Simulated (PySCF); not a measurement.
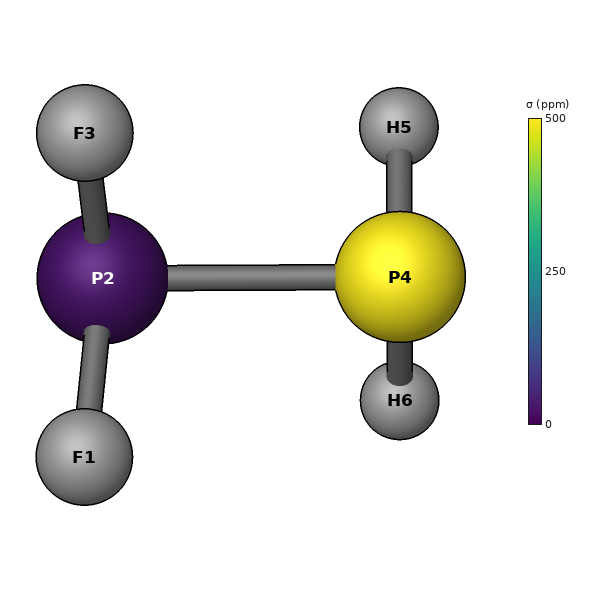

Atoms are coloured by their isotropic NMR shieldings (P only, the others grey). The geometry was computed by an optimisation with PBE0-D3(BJ)/def2-SVP. No frequency run is at hand to confirm it as a minimum. Method: GIAO PBE0/cc-pVTZ NMR shielding, non-relativistic, gas phase (PySCF 2.14.0).

List the isotropic NMR shieldings of the P atoms.

| atom | σ (ppm) |
| --- | --- |
| P2 | 28.3 |
| P4 | 493.8 |

Timing: the PBE0/cc-pVTZ NMR shielding run behind this (6 atoms in its input) took 8.1 s of wall time on one thread of Arm Neoverse V1, with a peak memory of 0.7 GiB. The host was shared, so the time is rough.
